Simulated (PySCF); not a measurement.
**CO2 (carbon dioxide) at CISD/STO-3G**

What is the vertical singlet–triplet gap of CO2 (carbon dioxide) at CISD/STO-3G? Input form: a Python script.

The calculation is run with PySCF 2.14.0.

7 further runs of the same task are left out: 7 set aside as unsound or not needed.

## Step 1: The structure to begin with

CO2 has 3 atoms, charge 0, and is taken as a singlet. As SMILES, `O=C=O`. The coordinates come from a PBE0-D4/def2-TZVP relaxation.

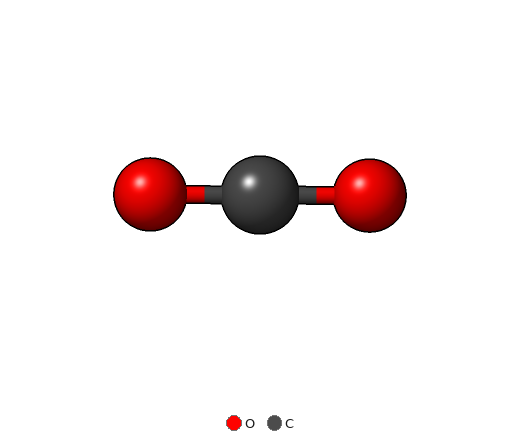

The structure, seen from a chosen angle (oxygen red, carbon dark grey).

## Step 2: A single-point energy at CISD/STO-3G

File job.py:

```python
from pyscf import gto, scf, ci

mol = gto.M(
    atom='O 0.371620 -1.091900 0.088230; C 0.000120 0.000050 0.000070; O -0.371750 1.091850 -0.088290',
    max_memory=1860,
    basis='sto-3g',
    charge=0,
    spin=0,
    verbose=4,
)

mf = scf.RHF(mol)
mf.conv_tol = 1e-10
mf.kernel()
if not mf.converged:
    mf = mf.newton().run(mf.mo_coeff, mf.mo_occ)

cisd = ci.CISD(mf, frozen=3)
cisd.kernel()
e_tot = cisd.e_tot
print('E = %.10f Eh' % e_tot)
```

Launch:

```console
$ OMP_NUM_THREADS=1 python job.py
```

The log of the run:

```text
PySCF version 2.14.0

[INPUT] num. atoms = 3
[INPUT] num. electrons = 22
[INPUT] charge = 0
[INPUT] spin (= nelec alpha-beta = 2S) = 0
[INPUT] symmetry False subgroup None
[INPUT] Mole.unit = angstrom
[INPUT] Symbol           X                Y                Z      unit          X                Y                Z       unit  Magmom
[INPUT]  1 O      0.371620000000  -1.091900000000   0.088230000000 AA    0.702260022411  -2.063391955413   0.166730535970 Bohr   0.0
[INPUT]  2 C      0.000120000000   0.000050000000   0.000070000000 AA    0.000226767135   0.000094486306   0.000132280829 Bohr   0.0
[INPUT]  3 O     -0.371750000000   1.091850000000  -0.088290000000 AA   -0.702505686807   2.063297469106  -0.166843919538 Bohr   0.0

nuclear repulsion = 58.5547118769778
number of shells = 9
number of NR pGTOs = 45
number of NR cGTOs = 15
basis = sto-3g
ecp = {}

******** <class 'pyscf.scf.hf.RHF'> ********
method = RHF
initial guess = minao
damping factor = 0
level_shift factor = 0
DIIS = <class 'pyscf.scf.diis.CDIIS'>
diis_start_cycle = 1
diis_space = 8
diis_damp = 0
SCF conv_tol = 1e-10
SCF conv_tol_grad = None
SCF max_cycles = 50
direct_scf = True
direct_scf_tol = 1e-13
Set gradient conv threshold to 1e-05
Initial guess from minao.
init E= -185.824054070745
  HOMO = -0.402042046284248  LUMO = 0.24680146454755  gap/eV = 17.65593
cycle= 1 E= -184.913871738604  delta_E= 0.91  |g|= 0.736  |ddm|=  2.8
  HOMO = -0.346523536749685  LUMO = 0.285639901502039  gap/eV = 17.20204
cycle= 2 E= -185.030279996385  delta_E= -0.116  |g|= 0.361  |ddm|= 1.18
  HOMO = -0.397643877267321  LUMO = 0.327228806440472  gap/eV = 19.72479
cycle= 3 E= -185.063648971041  delta_E= -0.0334  |g|= 0.0156  |ddm|= 0.384
  HOMO = -0.395140037568824  LUMO = 0.332770188580854  gap/eV = 19.80745
cycle= 4 E= -185.063756212747  delta_E= -0.000107  |g|= 0.00257  |ddm|= 0.0312
  HOMO = -0.394704861665828  LUMO = 0.331889038387485  gap/eV = 19.77163
cycle= 5 E= -185.063759865781  delta_E= -3.65e-06  |g|= 0.000697  |ddm|= 0.00661
  HOMO = -0.394740434073277  LUMO = 0.332070880935977  gap/eV = 19.77754
cycle= 6 E= -185.063760119893  delta_E= -2.54e-07  |g|= 3.92e-05  |ddm|= 0.00218
  HOMO = -0.394738813780349  LUMO = 0.332073975731397  gap/eV = 19.77758
cycle= 7 E= -185.063760120213  delta_E= -3.2e-10  |g|= 1.47e-05  |ddm|= 6.1e-05
  HOMO = -0.394738829126805  LUMO = 0.332074434270994  gap/eV = 19.77760
cycle= 8 E= -185.063760120275  delta_E= -6.24e-11  |g|= 3.7e-07  |ddm|= 1.69e-05
  HOMO = -0.394738931628541  LUMO = 0.332074799036115  gap/eV = 19.77761
Extra cycle  E= -185.063760120276  delta_E= -1.42e-13  |g|= 1.74e-07  |ddm|= 5.86e-07
converged SCF energy = -185.063760120276

******** <class 'pyscf.ci.cisd.RCISD'> ********
CISD nocc = 8, nmo = 12
frozen orbitals 3
max_cycle = 50
direct = 0
conv_tol = 1e-09
max_cycle = 50
max_space = 12
lindep = 0
nroots = 1
Init t2, MP2 energy = -0.197819842651752
RCISD converged
E(RCISD) = -185.2446658497696  E_corr = -0.1809057294940408
E = -185.2446658498 Eh
```

Wall time 0.48 s (1 thread of Arm Neoverse V2, shared host); peak memory 0.1 GiB.

## Step 3: The triplet at the same level

File calc.py:

```python
from pyscf import gto, ci

system = gto.Mole()
system.atom = 'O 0.371620 -1.091900 0.088230; C 0.000120 0.000050 0.000070; O -0.371750 1.091850 -0.088290'
system.spin = 2
system.basis = 'sto-3g'
system.verbose = 3
system.charge = 0
system.max_memory = 1860
system.build()

mf = system.UHF()
mf.conv_tol = 1e-10
mf.kernel()
if not mf.converged:
    mf = mf.newton().run(mf.mo_coeff, mf.mo_occ)

cisd = ci.CISD(mf, frozen=3)
cisd.kernel()
energy = cisd.e_tot
print('E = %.10f Eh' % energy)
```

Launch:

```console
$ OMP_NUM_THREADS=1 python calc.py
```

The log of the run:

```text
WARN: HOMO 0.24680146454755 >= LUMO -0.402042046284248

converged SCF energy = -184.851840993342  <S^2> = 2.0034726  2S+1 = 3.0023142
E(UCISD) = -184.9803891909413  E_corr = -0.1285481975988494
E = -184.9803891909 Eh
```

Wall time 0.62 s (1 thread of Arm Neoverse V2, shared host); peak memory 0.12 GiB.

## Step 4: Results

Level: CISD/STO-3G, 3 core orbitals frozen.

| quantity | value |
| --- | --- |
| singlet: total energy | -185.24467 Eh |
| singlet: dipole moment (Hartree–Fock density) | 0.00 D |
| singlet: HOMO energy (Hartree–Fock orbitals) | -10.74 eV |
| singlet: LUMO energy (Hartree–Fock orbitals) | 9.04 eV |
| singlet: HOMO–LUMO gap (Hartree–Fock orbitals) | 19.78 eV |
| singlet: correlation energy (3 core orbitals frozen) | -180.9 mEh |
| triplet: total energy | -184.98039 Eh |
| triplet: dipole moment (Hartree–Fock density) | 0.00 D |
| triplet: HOMO energy (Hartree–Fock orbitals) (highest over α and β) | -3.89 eV |
| triplet: LUMO energy (Hartree–Fock orbitals) (lowest over α and β) | 4.14 eV |
| triplet: correlation energy (3 core orbitals frozen) | -128.5 mEh |
| triplet: ⟨S²⟩ of the reference determinant | 2.003 |
| vertical energy of the triplet above the singlet | 7.191 eV |

**Reading.** At this shape the triplet lies 7.19 eV (166 kcal/mol) above the singlet. In a minimal basis such a difference can be off by several eV, whatever the method. Mulliken charges (singlet) of the mean-field density run from -0.23 on O1 to +0.47 on C2. Mulliken charges (triplet) of the mean-field density run from -0.08 on O1 to +0.16 on C2.
